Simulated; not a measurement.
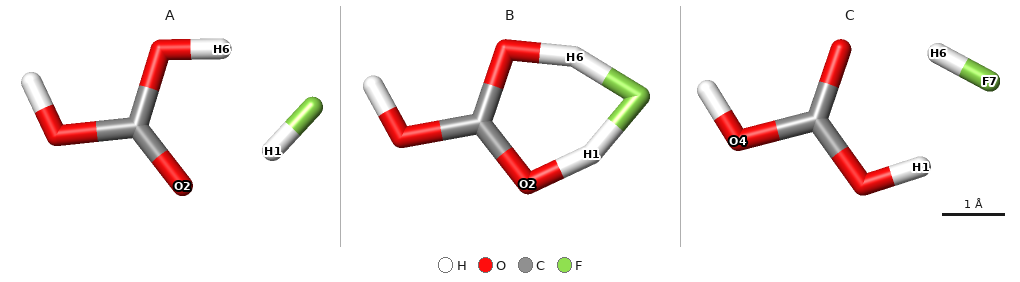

Three geometries of CH3FO3: a saddle point and the two minima that it joins, in shuffled order. The picture is a stick view, seen face on. Sticks join atoms that are closer than about 1.2 times the sum of their covalent radii (a little more with hydrogen).

Stationary points at PBE0-D4/def2-TZVP, single-point energies with CCSD(T)/CBS, PBE0-D4, CCSD(T) (def2-TZVPP where no basis is named). The energies are electronic, without zero-point or thermal terms, and both ends are the minima reached downhill from the saddle, with any fragments still in contact. CCSD(T)/CBS stands for a frozen-core estimate: MP2 correlation extrapolated from def2-TZVPP and def2-QZVPP, CCSD(T) minus MP2 from the smaller set.

**Which frame is the transition state, what reaction does it lead through, and what barrier is to be expected?**

Frame B is the saddle point. From C over the saddle to A, bonds form: F–H (1.80 → 1.23 → 0.97 Å), H–O (1.58 → 1.13 → 0.98 Å). Bonds break: H–O (0.98 → 1.14 → 1.57 Å), F–H (0.96 → 1.25 → 1.77 Å). The saddle has one imaginary mode, 1084i cm⁻¹. With CCSD(T)/CBS the barrier is 0.46 eV from C and 0.41 eV from A, and A lies 0.05 eV above C.

```
      level  barrier from C (eV)  barrier from A (eV)  A less C (eV)
CCSD(T)/CBS                 0.46                 0.41           0.05
    PBE0-D4                 0.33                 0.28           0.05
    CCSD(T)                 0.44                 0.39           0.05
```

Against CCSD(T)/CBS, CCSD(T) comes closest on the barrier from C (−0.02 eV) and PBE0-D4 misses most (−0.13 eV).

Wall times with 8 atoms in the input, where recorded: PBE0-D4/def2-TZVPP (3 runs), 1.2 to 1.6 s each; PBE0-D4/def2-TZVP vibrational analysis (3 runs), 45 to 56 s each; CCSD(T)/def2-TZVPP (3 runs), 49 to 50 s each. They ran on 4 threads of Arm Neoverse V2. Launch command: `dft run in.yaml --threads 4 --pin off --events-out ev --progress --plain --max-ram 9574MiB`. This isn't a like-for-like benchmark. The hosts were shared with other jobs. The program was a development build.
